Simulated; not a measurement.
# The band structure of PtSe₂

A single layer of PtSe₂ with a hexagonal cell, 2.6 Å from its lowest to its highest nuclei, a = 3.703 Å in the plane. These bands were taken from a PBEsol calculation with spin–orbit coupling by the program (a plane-wave cutoff of 420 eV and 12 × 12 × 1 k-points). Dots are the computed points. Zero is the top of the valence band.

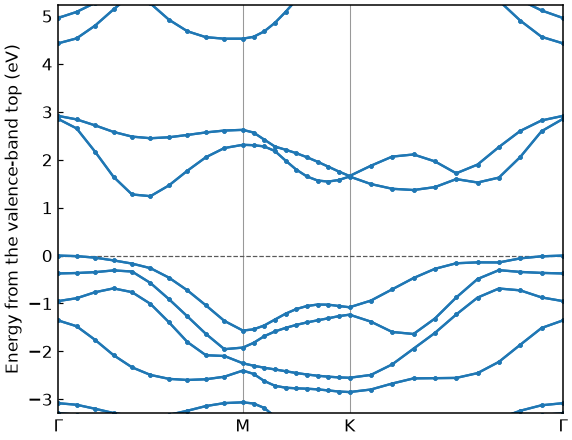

## Exercises

1. Where on the path does the valence band peak?
2. Where does the lowest empty state lie?
3. Is the gap on this path direct, and how large is it?

## Answers

1. At Γ.
2. Between Γ and M (about 50 % of the way from Γ).
3. Indirect, 1.24 eV; the smallest vertical gap is 1.44 eV.

Gaps from PBEsol tend to fall short of measured ones, often by a third or more.

The run (SCF and bands, PBEsol, spin-orbit, PtSe2, 3 atoms, k-mesh 12×12×1, cutoff 420 eV) took 16 s on 12 threads of Arm Neoverse V2, shared host.
